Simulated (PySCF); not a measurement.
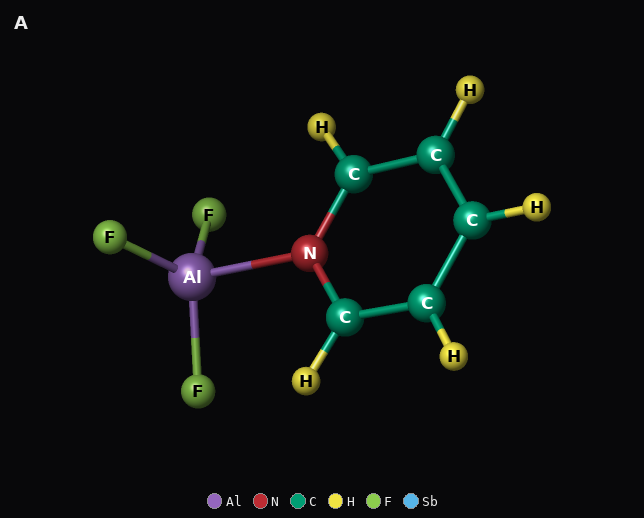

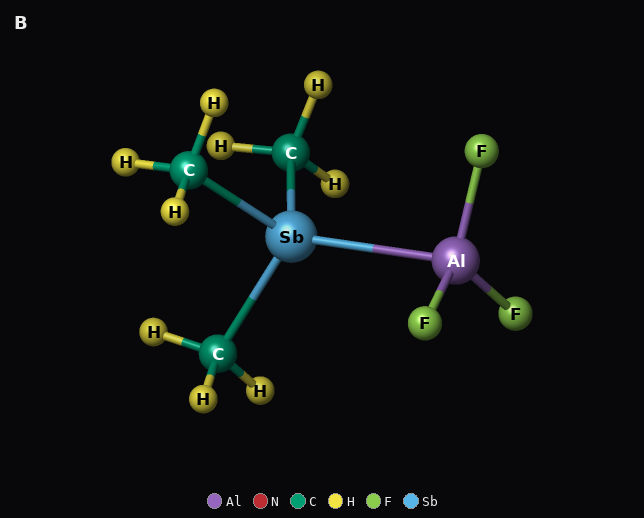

Two related species, optimised with PBE0-D3(BJ)/def2-SVP; properties computed with PySCF 2.14.0. Both: charge 0, singlet.

### Identify both.

A is Al(py)F3, B is Al(SbMe3)F3.

Compare them. With B3LYP/def2-SVPD: dipole moment (D), HOMO–LUMO gap (eV), HOMO energy (Kohn–Sham orbital) (eV), lowest vertical singlet excitation (eV), mean static polarisability (bohr³). With PBE0-D3(BJ)/def2-SVP: mean Al–F length (Å).

```json
{"quantity": "dipole moment (D)", "A": "8.67", "B": "7.15"}
{"quantity": "HOMO–LUMO gap (eV)", "A": "6.11", "B": "7.32"}
{"quantity": "HOMO energy (Kohn–Sham orbital) (eV)", "A": "−8.86", "B": "−8.04"}
{"quantity": "lowest vertical singlet excitation (eV)", "A": "5.46", "B": "6.57"}
{"quantity": "mean static polarisability (bohr³)", "A": "81.3", "B": "101.4"}
{"quantity": "mean Al–F length (Å)", "A": "1.672", "B": "1.669"}
```

Each is one conformer, and no frequency run is at hand to confirm it as a minimum.

Wall time of the runs with 15 to 17 atoms in the input: TDDFT B3LYP/def2-SVPD (2 runs), 82 s to 2 min each; PBE0-D3(BJ)/def2-SVP geometry optimisation (2 runs), 2.5 to 3 min each. They ran on one thread of Arm Neoverse V1 or Arm Neoverse V2. The times give a sense of scale, and aren't a controlled comparison. The hosts were shared, so the times are rough.
